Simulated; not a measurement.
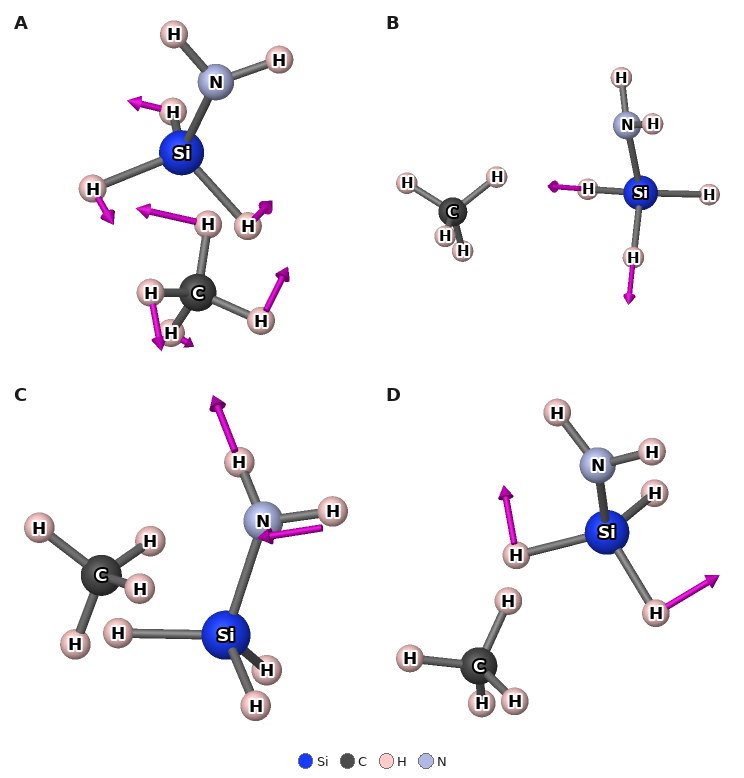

4 normal modes of one molecule or complex, as arrows. Harmonic vibrations computed with RKS PBE0-D4/def2-TZVP at a stationary point of the same level.

Match the panels to the wavenumbers 100 cm⁻¹, 924 cm⁻¹, 2229 cm⁻¹, 3691 cm⁻¹.

Answer. A: 100 cm⁻¹
B: 2229 cm⁻¹, in-phase stretching of 2 Si–H bonds
C: 3691 cm⁻¹, out-of-phase stretching of 2 N–H bonds
D: 924 cm⁻¹, H–Si–H bending

Time and hardware: the PBE0-D4/def2-TZVP vibrational analysis behind this (12 atoms in its input) took 74 s on 4 threads (processor not recorded). The program was a development build.
